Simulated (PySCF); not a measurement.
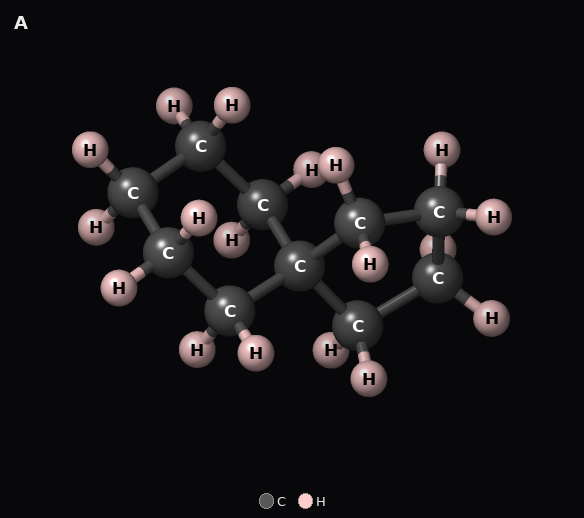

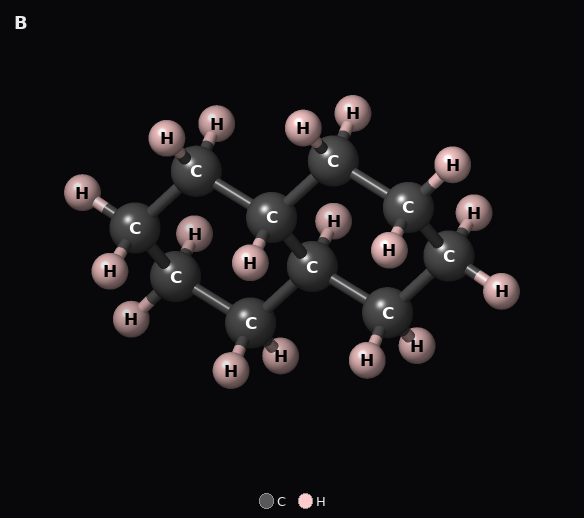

2 stationary structures of one formula. Geometries: PBE0-D3(BJ)/def2-SVP. Electronic energies: PBE0-D3(BJ)/def2-SVP (PySCF 2.14.0), without zero-point energy. No frequency run is at hand to confirm each as a minimum.

How are they related?

Answer. They are constitutional isomers of C10H18: A `C1CCC2(CC1)CCCC2`, B `C1CC[C@H]2CCCC[C@@H]2C1`.

Rank them by energy, lowest first.

Answer. B is lowest; A lies 35.1 kJ/mol above it.

Time and hardware: of two timed runs behind this (PBE0-D3(BJ)/def2-SVP geometry optimisation; inputs of 28 atoms), the shorter took 2.3 min of wall time and the longer 2.4 min, on one thread (processor not recorded).
